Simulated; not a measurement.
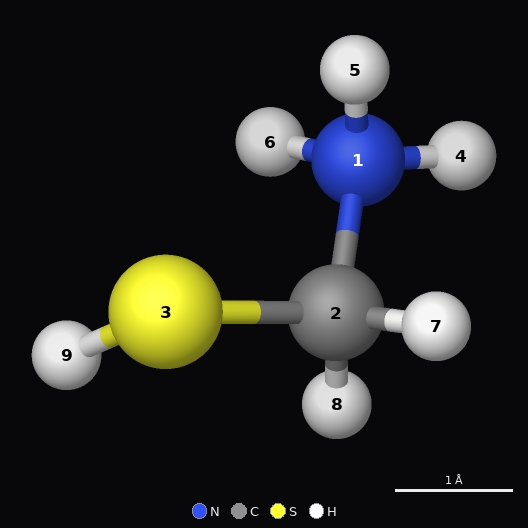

Atoms carry their numbers in the input. State: charge +1, singlet. The computed structure is the end point of a PBE0-D4/def2-TZVP optimisation. No frequency run is at hand to confirm it as a minimum.

Give the bond lengths.

| bond | length (Å) | order |
| --- | --- | --- |
| N1–C2 | 1.519 | single |
| N1–H4 | 1.025 | single |
| N1–H5 | 1.023 | single |
| N1–H6 | 1.022 | single |
| C2–S3 | 1.779 | single |
| C2–H7 | 1.090 | single |
| C2–H8 | 1.088 | single |
| S3–H9 | 1.345 | single |

The PBE0-D4/def2-TZVP relaxation behind this (9 atoms in its input) took 7 s (wall time) on 2 threads of AMD EPYC 9B45. The host was shared, so the time is rough. The program was a development build.
